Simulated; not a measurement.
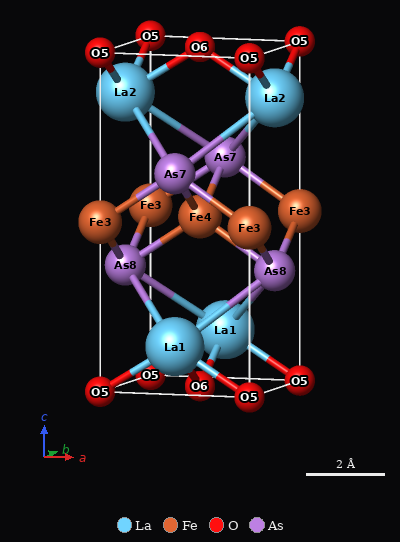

*The structure (ball-and-stick view of the cell of the calculation, seen slightly off an axis; atoms are numbered from 1 in the order of the input). An atom can appear more than once, as a periodic image.*

**LaFeAsO: single-point calculation (part 1 of 2)**

LaFeAsO (P4/nmm, 8 atoms in the cell), computed with DFT PBE, scalar-relativistic, plane waves, PAW, spin-polarised.

The structure was built on a prototype by a generator; it need not be a known phase. Figures and captions count atoms from 1; the log counts them from 0 in places.

## The input
```yaml
crystal:
  lattice:
    - [4.04876664, 0.0, 0.0]
    - [0.0, 4.04876664, 0.0]
    - [0.0, 0.0, 8.76981919]
  atoms:
    - { symbol: La, position: [0.5, 0.0, 0.1415] }
    - { symbol: La, position: [0.0, 0.5, 0.8585] }
    - { symbol: Fe, position: [0.0, 0.0, 0.5], spin: 2.5 }
    - { symbol: Fe, position: [0.5, 0.5, 0.5], spin: 2.5 }
    - { symbol: O, position: [0.0, 0.0, 0.0] }
    - { symbol: O, position: [0.5, 0.5, 0.0] }
    - { symbol: As, position: [0.5, 0.0, 0.6512] }
    - { symbol: As, position: [0.0, 0.5, 0.3488] }
basis:
  ecutwfc: 420
kpoints:
  mp_grid: { grid: [4, 4, 2] }
hamiltonian:
  xc: pbe
scf:
  occupations: { method: gaussian, width: 0.1 }
  lower_state_search: "off"
output:
  forces: true
  stress: true
  eigenvalues: true
  populations: true
magnetization:
  spin_polarized: true
```

Command:
```bash
dft run input.yaml --threads 8 --pin off --max-ram 14336MiB --backend cpu --events-out ev --progress --plain --runs-dir out
```

## What the program printed
```
La: projections on atomic orbitals take those of the free atom [Kr 4d10] 4f0 5s2 5p6 5d1 6s2, of charge +0.00 (hamiltonian.pseudopotentials.projection_atoms); the dataset's partial waves leave at most 1.9e-5 of an orbital's norm unspanned inside its sphere
Engine: dft, aarch64-unknown-linux-gnu
Pseudopotentials: kind: paw
Pseudopotential: La, paw, valence charge 11, recommended cutoff 420 eV (normal), La.paw
Pseudopotential: Fe, paw, valence charge 16, recommended cutoff 420 eV (normal), Fe.paw
Pseudopotential: O, paw, valence charge 6, recommended cutoff 420 eV (normal), O.paw
Pseudopotential: As, paw, valence charge 15, recommended cutoff 420 eV (normal), As.paw
Functional definition: PBE
  parameter kappa = 0.804
  parameter beta = 0.06672455060314922
  exchange = pbe_x(kappa = kappa, mu = beta*pi^2/3)
  correlation = pbe_c(beta = beta)
Crystal: 8 atoms, lattice volume = 143.759 Å³
Basis set: ecut = 420 eV, 2781 PW (Γ), exchange–correlation on 60×60×120 points (8 copies of the dense FFT grid, shifted against one another)
Bands: 61, of which v1, the nominal top of the filled ones, is band 48 counted from 1 (47 counted from 0)
Symmetry: 16 space group operations
Space group: P4/nmm (ITA 129), of the structure as read, at distance tolerance 5.2e-5 Å
Magnetic group: BNS 129.411 (UNI 1071), of the structure as read, at distance tolerance 5.2e-5 Å
k-points: 12 of 32
Non-local potential: La, projectors of the file, l = 0: 3, l = 1: 2, l = 2: 2, l = 3: 3
Non-local potential: Fe, projectors of the file, l = 0: 3, l = 1: 2, l = 2: 3, l = 3: 1
Non-local potential: O, projectors of the file, l = 0: 2, l = 1: 2, l = 2: 1
Non-local potential: As, projectors of the file, l = 0: 2, l = 1: 2, l = 2: 3, l = 3: 1
PAW form: soft (Blöchl's): semilocal exchange-correlation on the pseudo side does not see the compensation charge
PAW one-centre angular grid: La, 590 points (default); XC on 64 Gauss nodes
PAW one-centre angular grid: Fe, 590 points (default); XC on 64 Gauss nodes
PAW one-centre angular grid: O, 110 points (default); XC on 64 Gauss nodes
PAW one-centre angular grid: As, 590 points (default); XC on 64 Gauss nodes
Initial density: superposition of atomic densities (chi_scale 0.1, normalization cell, long waves kept (reshape's long-wave potential 0.64 eV rms))
Starting moments: Σ|m| = 5 μB on 2 of 8 sites
Initial wavefunctions: pseudopotential atomic-orbital guess
Functional: x = pbe(κ = 0.804, μ = 0.2195149727645171), c = pbe(β = 0.06672455060314922)
SCF iter   1: F=—  HF=-32320.255458 eV  |F-HF|=—  |Δ(HF+E_count)|=         —  Δρ=1.15e-1 (↑4.42e-2 ↓1.15e-1)  dr2=6.43e1  dr2_m=3.55e0  M=2.049 μB ∫|m|=2.747 μB  β_m=0.30  ethr=3.10e-3  ⟨swp⟩=5.5  Hψ=5216  notcnv=0
preconditioner: auto → Kerker (q_TF=auto, 2.551 Å⁻¹)  [metal: Δε(μ)=0.048 eV  Ē_g=8.987 eV  σ=0.100 eV  W_gap=0.26  n_scr=38 (ndim 8)  ℏωp=23.2 eV  f_vac=0.000  D(μ)=8.08/eV (n_scr^D=76)]
spin=Collinear: Kerker preconditioning applied to the charge; magnetization (m = ρ↑ − ρ↓) channel mixes plain (no charge-response kernel on spin).
SCF iter   2: F=—  HF=-32319.134637 eV  |F-HF|=—  |Δ(HF+E_count)|=    1.12e0  Δρ=6.27e-2 (↑6.27e-2 ↓4.50e-2)  dr2=1.18e1  dr2_m=1.81e-1  M=3.544 μB ∫|m|=3.987 μB  β_m=0.30  ethr=3.10e-3  ⟨swp⟩=4.0  Hψ=3475  notcnv=0  defer=161
SCF iter   3: F=—  HF=-32317.902511 eV  |F-HF|=—  |Δ(HF+E_count)|=    1.23e0  Δρ=2.07e-2 (↑1.93e-2 ↓2.07e-2)  dr2=3.65e0  dr2_m=3.34e-1  M=2.922 μB ∫|m|=3.558 μB  β_m=0.30  ethr=3.10e-3  ⟨swp⟩=3.2  Hψ=3046  notcnv=0  defer=149
SCF iter   4: F=—  HF=-32317.716518 eV  |F-HF|=—  |Δ(HF+E_count)|=   1.86e-1  Δρ=1.97e-2 (↑1.30e-2 ↓1.97e-2)  dr2=2.60e0  dr2_m=2.69e-1  M=2.738 μB ∫|m|=3.449 μB  β_m=0.30  ethr=3.10e-3  ⟨swp⟩=2.2  Hψ=1843  notcnv=0  defer=155
SCF iter   5: F=—  HF=-32317.469765 eV  |F-HF|=—  |Δ(HF+E_count)|=   2.47e-1  Δρ=9.64e-3 (↑7.73e-3 ↓9.64e-3)  dr2=4.44e-1  dr2_m=6.99e-2  M=2.873 μB ∫|m|=3.567 μB  β_m=1.00  ethr=2.71e-3  ⟨swp⟩=3.0  Hψ=1961  notcnv=0  defer=157
SCF iter   6: F=—  HF=-32317.469687 eV  |F-HF|=—  |Δ(HF+E_count)|=   7.78e-5  Δρ=7.50e-3 (↑2.95e-3 ↓7.50e-3)  dr2=3.53e-1  dr2_m=1.54e-2  M=2.659 μB ∫|m|=3.480 μB  β_m=0.30  ethr=4.62e-4  ⟨swp⟩=2.2  Hψ=1854  notcnv=0  defer=158
SCF iter   7: F=—  HF=-32317.426513 eV  |F-HF|=—  |Δ(HF+E_count)|=   4.32e-2  Δρ=4.51e-3 (↑4.51e-3 ↓3.60e-3)  dr2=4.88e-2  dr2_m=1.20e-2  M=2.643 μB ∫|m|=3.476 μB  β_m=0.30  ethr=3.68e-4  ⟨swp⟩=3.2  Hψ=1944  notcnv=0  defer=158
Mixer restart at iter 7: flushing history
spin-set hold released at iteration 7 (site moments contracting): the magnetisation degrees of freedom join the quasi-Newton model from the next iteration; the mixer history was flushed
SCF iter   8: F=—  HF=-32317.428227 eV  |F-HF|=—  |Δ(HF+E_count)|=   1.71e-3  Δρ=4.86e-3 (↑3.28e-3 ↓4.86e-3)  dr2=4.90e-2  dr2_m=1.75e-2  M=2.570 μB ∫|m|=3.417 μB  β_m=0.65  ethr=5.08e-5  ⟨swp⟩=1.8  Hψ=1917  notcnv=0  defer=160
SCF iter   9: F=—  HF=-32317.436429 eV  |F-HF|=—  |Δ(HF+E_count)|=   8.20e-3  Δρ=5.30e-3 (↑5.30e-3 ↓2.90e-3)  dr2=2.74e-2  dr2_m=2.01e-2  M=2.477 μB ∫|m|=3.322 μB  β_m=0.82  ethr=5.08e-5  ⟨swp⟩=2.0  Hψ=1561  notcnv=0  defer=160
SCF iter  10: F=—  HF=-32317.451634 eV  |F-HF|=—  |Δ(HF+E_count)|=   1.52e-2  Δρ=9.61e-3 (↑3.67e-3 ↓9.61e-3)  dr2=9.01e-2  dr2_m=5.45e-2  M=2.160 μB ∫|m|=3.034 μB  β_m=0.65  ethr=2.85e-5  ⟨swp⟩=2.0  Hψ=2223  notcnv=0  defer=160  recentre
SCF iter  11: F=—  HF=-32317.446265 eV  |F-HF|=—  |Δ(HF+E_count)|=   5.37e-3  Δρ=7.34e-3 (↑4.33e-3 ↓7.34e-3)  dr2=4.08e-2  dr2_m=4.32e-2  M=2.193 μB ∫|m|=3.054 μB  β_m=0.78  ethr=2.85e-5  ⟨swp⟩=2.0  Hψ=1703  notcnv=0  defer=160
SCF iter  12: F=—  HF=-32317.467200 eV  |F-HF|=—  |Δ(HF+E_count)|=   2.09e-2  Δρ=1.19e-2 (↑6.83e-3 ↓1.19e-2)  dr2=6.97e-2  dr2_m=1.11e-1  M=1.811 μB ∫|m|=2.668 μB  β_m=0.98  ethr=2.85e-5  ⟨swp⟩=2.0  Hψ=1551  notcnv=0  defer=160
SCF iter  13: F=—  HF=-32317.490735 eV  |F-HF|=—  |Δ(HF+E_count)|=   2.35e-2  Δρ=1.40e-2 (↑8.90e-3 ↓1.40e-2)  dr2=5.65e-2  dr2_m=1.54e-1  M=1.524 μB ∫|m|=2.360 μB  β_m=0.96  ethr=2.85e-5  ⟨swp⟩=2.2  Hψ=1922  notcnv=0  defer=166
SCF iter  14: F=—  HF=-32317.457954 eV  |F-HF|=—  |Δ(HF+E_count)|=   3.28e-2  Δρ=9.24e-3 (↑8.07e-3 ↓9.24e-3)  dr2=1.15e-2  dr2_m=8.91e-2  M=1.897 μB ∫|m|=2.744 μB  β_m=0.78  ethr=2.85e-5  ⟨swp⟩=2.0  Hψ=1607  notcnv=0  defer=160
SCF iter  15: F=—  HF=-32317.443453 eV  |F-HF|=—  |Δ(HF+E_count)|=   1.45e-2  Δρ=6.23e-3 (↑6.23e-3 ↓5.91e-3)  dr2=5.18e-3  dr2_m=4.26e-2  M=2.201 μB ∫|m|=3.055 μB  β_m=0.51  ethr=1.20e-5  ⟨swp⟩=2.1  Hψ=1632  notcnv=0  defer=154
SCF iter  16: F=—  HF=-32317.432720 eV  |F-HF|=—  |Δ(HF+E_count)|=   1.07e-2  Δρ=4.60e-3 (↑4.59e-3 ↓4.60e-3)  dr2=4.37e-3  dr2_m=2.35e-2  M=2.499 μB ∫|m|=3.361 μB  β_m=0.94  ethr=5.40e-6  ⟨swp⟩=2.0  Hψ=1781  notcnv=0  defer=154
SCF iter  17: F=—  HF=-32317.422694 eV  |F-HF|=—  |Δ(HF+E_count)|=   1.00e-2  Δρ=4.41e-3 (↑4.41e-3 ↓4.28e-3)  dr2=2.19e-3  dr2_m=2.23e-2  M=2.734 μB ∫|m|=3.606 μB  β_m=0.97  ethr=4.56e-6  ⟨swp⟩=2.0  Hψ=2216  notcnv=0  defer=153
SCF iter  18: F=—  HF=-32317.409654 eV  |F-HF|=—  |Δ(HF+E_count)|=   1.30e-2  Δρ=5.41e-3 (↑5.41e-3 ↓4.98e-3)  dr2=2.72e-3  dr2_m=3.27e-2  M=2.955 μB ∫|m|=3.833 μB  β_m=0.99  ethr=2.28e-6  ⟨swp⟩=2.1  Hψ=2532  notcnv=0  defer=153
SCF iter  19: F=—  HF=-32317.419831 eV  |F-HF|=—  |Δ(HF+E_count)|=   1.02e-2  Δρ=4.82e-3 (↑4.29e-3 ↓4.82e-3)  dr2=2.28e-3  dr2_m=2.56e-2  M=2.781 μB ∫|m|=3.657 μB  β_m=0.99  ethr=2.28e-6  ⟨swp⟩=2.0  Hψ=2255  notcnv=0  defer=153
SCF iter  20: F=—  HF=-32317.428724 eV  |F-HF|=—  |Δ(HF+E_count)|=   8.89e-3  Δρ=4.02e-3 (↑4.02e-3 ↓3.79e-3)  dr2=1.64e-3  dr2_m=1.87e-2  M=2.609 μB ∫|m|=3.475 μB  β_m=0.86  ethr=2.28e-6  ⟨swp⟩=2.1  Hψ=2136  notcnv=0  defer=153
SCF iter  21: F=—  HF=-32317.437230 eV  |F-HF|=—  |Δ(HF+E_count)|=   8.51e-3  Δρ=4.59e-3 (↑4.58e-3 ↓4.59e-3)  dr2=2.10e-3  dr2_m=2.60e-2  M=2.381 μB ∫|m|=3.238 μB  β_m=0.27  ethr=1.70e-6  ⟨swp⟩=2.0  Hψ=2244  notcnv=0  defer=153
SCF iter  22: F=—  HF=-32317.430331 eV  |F-HF|=—  |Δ(HF+E_count)|=   6.90e-3  Δρ=4.06e-3 (↑4.06e-3 ↓3.82e-3)  dr2=2.08e-3  dr2_m=1.87e-2  M=2.574 μB ∫|m|=3.440 μB  β_m=0.16  ethr=1.70e-6  ⟨swp⟩=2.0  Hψ=2244  notcnv=0  defer=153
SCF iter  23: F=—  HF=-32317.445448 eV  |F-HF|=—  |Δ(HF+E_count)|=   1.51e-2  Δρ=6.48e-3 (↑6.48e-3 ↓5.69e-3)  dr2=4.01e-3  dr2_m=4.56e-2  M=2.174 μB ∫|m|=3.025 μB  β_m=0.57  ethr=1.70e-6  ⟨swp⟩=2.5  Hψ=2605  notcnv=0  defer=153  recentre
SCF iter  24: F=—  HF=-32317.419318 eV  |F-HF|=—  |Δ(HF+E_count)|=   2.61e-2  Δρ=4.75e-3 (↑4.75e-3 ↓4.27e-3)  dr2=1.74e-3  dr2_m=2.52e-2  M=2.791 μB ∫|m|=3.667 μB  β_m=0.79  ethr=1.70e-6  ⟨swp⟩=3.0  Hψ=2932  notcnv=0  defer=153
SCF iter  25: F=—  HF=-32317.404809 eV  |F-HF|=—  |Δ(HF+E_count)|=   1.45e-2  Δρ=5.78e-3 (↑5.78e-3 ↓4.99e-3)  dr2=3.19e-3  dr2_m=3.58e-2  M=3.031 μB ∫|m|=3.912 μB  β_m=0.89  ethr=1.70e-6  ⟨swp⟩=2.4  Hψ=2520  notcnv=0  defer=153
SCF iter  26: F=—  HF=-32317.406344 eV  |F-HF|=—  |Δ(HF+E_count)|=   1.53e-3  Δρ=5.63e-3 (↑5.63e-3 ↓5.07e-3)  dr2=2.75e-3  dr2_m=3.54e-2  M=3.005 μB ∫|m|=3.888 μB  β_m=0.95  ethr=1.70e-6  ⟨swp⟩=1.4  Hψ=1419  notcnv=0  defer=153
SCF iter  27: F=—  HF=-32317.399423 eV  |F-HF|=—  |Δ(HF+E_count)|=   6.92e-3  Δρ=5.82e-3 (↑5.82e-3 ↓5.21e-3)  dr2=3.22e-3  dr2_m=3.75e-2  M=3.121 μB ∫|m|=3.999 μB  β_m=0.97  ethr=1.70e-6  ⟨swp⟩=2.0  Hψ=1760  notcnv=0  defer=153
SCF iter  28: F=—  HF=-32317.406172 eV  |F-HF|=—  |Δ(HF+E_count)|=   6.75e-3  Δρ=5.59e-3 (↑5.59e-3 ↓5.11e-3)  dr2=2.62e-3  dr2_m=3.54e-2  M=3.008 μB ∫|m|=3.890 μB  β_m=0.03  ethr=1.70e-6  ⟨swp⟩=2.0  Hψ=1769  notcnv=0  defer=153
SCF iter  29: F=—  HF=-32317.408801 eV  |F-HF|=—  |Δ(HF+E_count)|=   2.63e-3  Δρ=5.55e-3 (↑5.55e-3 ↓5.06e-3)  dr2=3.21e-3  dr2_m=3.45e-2  M=2.967 μB ∫|m|=3.848 μB  β_m=0.10  ethr=1.70e-6  ⟨swp⟩=2.0  Hψ=1785  notcnv=0  defer=153
SCF iter  30: F=—  HF=-32317.415232 eV  |F-HF|=—  |Δ(HF+E_count)|=   6.43e-3  Δρ=5.19e-3 (↑5.19e-3 ↓4.52e-3)  dr2=2.24e-3  dr2_m=2.93e-2  M=2.859 μB ∫|m|=3.739 μB  β_m=0.08  ethr=1.70e-6  ⟨swp⟩=2.0  Hψ=1938  notcnv=0  defer=153
SCF iter  31: F=—  HF=-32317.427811 eV  |F-HF|=—  |Δ(HF+E_count)|=   1.26e-2  Δρ=3.93e-3 (↑3.93e-3 ↓3.60e-3)  dr2=1.15e-3  dr2_m=1.75e-2  M=2.625 μB ∫|m|=3.488 μB  β_m=0.09  ethr=1.70e-6  ⟨swp⟩=2.5  Hψ=2522  notcnv=0  defer=153
SCF iter  32: F=—  HF=-32317.455684 eV  |F-HF|=—  |Δ(HF+E_count)|=   2.79e-2  Δρ=8.33e-3 (↑8.33e-3 ↓7.59e-3)  dr2=6.35e-3  dr2_m=7.73e-2  M=1.967 μB ∫|m|=2.810 μB  β_m=0.14  ethr=1.19e-6  ⟨swp⟩=3.0  Hψ=2951  notcnv=0  defer=153  recentre
SCF iter  33: F=—  HF=-32317.404340 eV  |F-HF|=—  |Δ(HF+E_count)|=   5.13e-2  Δρ=5.85e-3 (↑5.85e-3 ↓5.10e-3)  dr2=2.51e-3  dr2_m=3.75e-2  M=3.027 μB ∫|m|=3.907 μB  β_m=0.14  ethr=1.19e-6  ⟨swp⟩=3.5  Hψ=3231  notcnv=0  defer=153
SCF iter  34: F=—  HF=-32317.403126 eV  |F-HF|=—  |Δ(HF+E_count)|=   1.21e-3  Δρ=5.67e-3 (↑5.67e-3 ↓5.03e-3)  dr2=2.89e-3  dr2_m=3.53e-2  M=3.059 μB ∫|m|=3.939 μB  β_m=0.05  ethr=1.19e-6  ⟨swp⟩=2.1  Hψ=2350  notcnv=0  defer=149
SCF iter  35: F=—  HF=-32317.415810 eV  |F-HF|=—  |Δ(HF+E_count)|=   1.27e-2  Δρ=5.04e-3 (↑5.04e-3 ↓4.44e-3)  dr2=2.37e-3  dr2_m=2.78e-2  M=2.852 μB ∫|m|=3.735 μB  β_m=0.09  ethr=1.19e-6  ⟨swp⟩=2.3  Hψ=2460  notcnv=0  defer=149
SCF iter  36: F=—  HF=-32317.432907 eV  |F-HF|=—  |Δ(HF+E_count)|=   1.71e-2  Δρ=4.15e-3 (↑4.15e-3 ↓3.67e-3)  dr2=1.77e-3  dr2_m=1.88e-2  M=2.504 μB ∫|m|=3.364 μB  β_m=0.34  ethr=1.19e-6  ⟨swp⟩=3.0  Hψ=2704  notcnv=0  defer=149
SCF iter  37: F=—  HF=-32317.460134 eV  |F-HF|=—  |Δ(HF+E_count)|=   2.72e-2  Δρ=8.87e-3 (↑8.87e-3 ↓8.23e-3)  dr2=4.95e-3  dr2_m=9.05e-2  M=1.882 μB ∫|m|=2.717 μB  β_m=0.31  ethr=1.19e-6  ⟨swp⟩=3.0  Hψ=2936  notcnv=0  defer=149  recentre
SCF iter  38: F=—  HF=-32317.453832 eV  |F-HF|=—  |Δ(HF+E_count)|=   6.30e-3  Δρ=7.94e-3 (↑7.94e-3 ↓7.24e-3)  dr2=4.09e-3  dr2_m=7.14e-2  M=1.993 μB ∫|m|=2.833 μB  β_m=0.34  ethr=1.19e-6  ⟨swp⟩=2.0  Hψ=1791  notcnv=0  defer=149
SCF iter  39: F=—  HF=-32317.495449 eV  |F-HF|=—  |Δ(HF+E_count)|=   4.16e-2  Δρ=1.04e-2 (↑1.04e-2 ↓9.79e-3)  dr2=7.67e-3  dr2_m=1.26e-1  M=1.498 μB ∫|m|=2.291 μB  β_m=0.81  ethr=1.19e-6  ⟨swp⟩=3.0  Hψ=2746  notcnv=0  defer=149
SCF iter  40: F=—  HF=-32317.435387 eV  |F-HF|=—  |Δ(HF+E_count)|=   6.01e-2  Δρ=4.72e-3 (↑3.95e-3 ↓4.72e-3)  dr2=2.95e-3  dr2_m=2.33e-2  M=2.430 μB ∫|m|=3.295 μB  β_m=0.81  ethr=1.19e-6  ⟨swp⟩=3.0  Hψ=3131  notcnv=0  defer=149
SCF iter  41: F=—  HF=-32317.431209 eV  |F-HF|=—  |Δ(HF+E_count)|=   4.18e-3  Δρ=3.98e-3 (↑3.98e-3 ↓3.85e-3)  dr2=1.09e-3  dr2_m=1.89e-2  M=2.545 μB ∫|m|=3.408 μB  β_m=0.20  ethr=1.19e-6  ⟨swp⟩=2.0  Hψ=2242  notcnv=0  defer=149
SCF iter  42: F=—  HF=-32317.425137 eV  |F-HF|=—  |Δ(HF+E_count)|=   6.07e-3  Δρ=4.26e-3 (↑4.26e-3 ↓3.84e-3)  dr2=1.45e-3  dr2_m=2.02e-2  M=2.687 μB ∫|m|=3.557 μB  β_m=0.29  ethr=1.14e-6  ⟨swp⟩=2.0  Hψ=2189  notcnv=0  defer=149
SCF iter  43: F=—  HF=-32317.412348 eV  |F-HF|=—  |Δ(HF+E_count)|=   1.28e-2  Δρ=5.31e-3 (↑5.31e-3 ↓4.72e-3)  dr2=2.35e-3  dr2_m=3.10e-2  M=2.912 μB ∫|m|=3.794 μB  ethr=1.04e-6  ⟨swp⟩=9.3  Hψ=9519  notcnv=0
Mixer restart at iter 43: flushing history
iteration 43: the SCF's residuals had fallen too slowly under its mixing. It goes on by minimising its free energy, and can end on another state than longer mixing would; under `scf.algorithm: density_mixing` no SCF does so, but by `scf.convergence.dm_fallback`
```

Time and hardware: the PBE single point behind this (8 atoms in its input) took 42 s of wall time on 8 threads of Arm Neoverse V1, with a peak memory of 1.2 GiB. The host was shared, and the program was a development build.
